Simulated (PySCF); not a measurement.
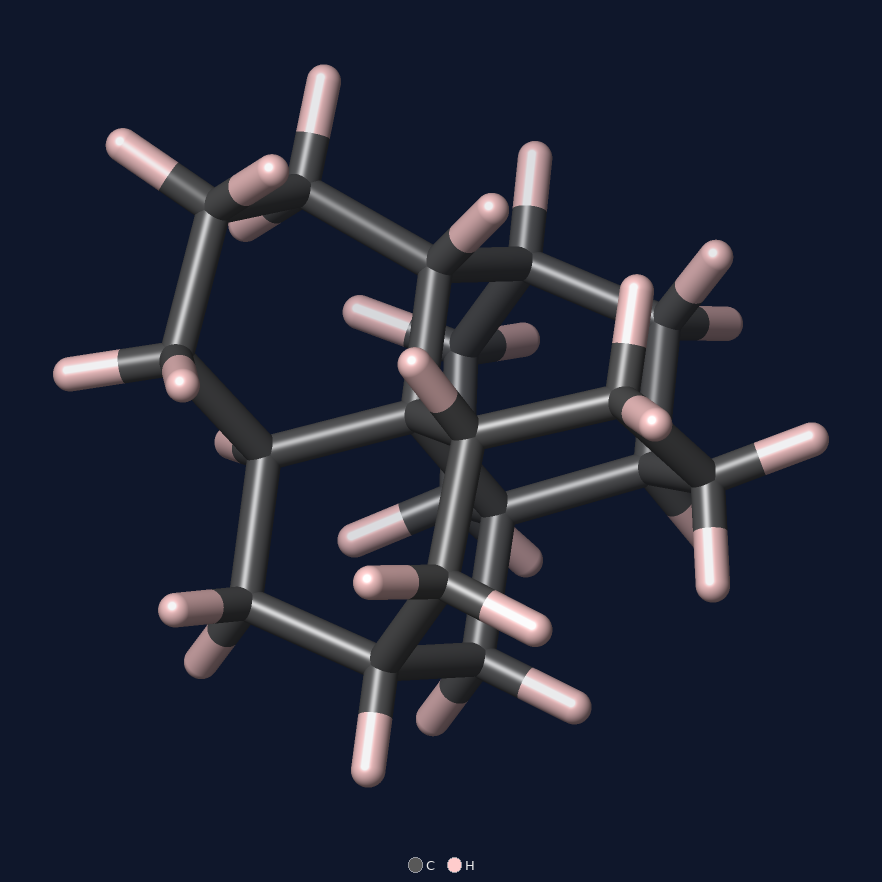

Computed geometry: GFN2-xTB optimisation. No frequency run is at hand to confirm it as a minimum. Method: B3LYP/6-31G*, gas phase (PySCF 2.14.0). Excitations: vertical, Tamm–Dancoff approximation.

Estimate the HOMO–LUMO gap.

8.55 eV.

Estimate the mean static polarisability.

170.7 bohr³.

What is the HOMO energy (Kohn–Sham orbital)?

−6.70 eV.

Estimate the dipole moment.

0.05 D.

Time and hardware: the PySCF run behind this (47 atoms in its input) took 4.1 min of wall time on one thread of Arm Neoverse N1, with a peak memory of 0.69 GiB. The host was shared with other jobs, which can slow a run.
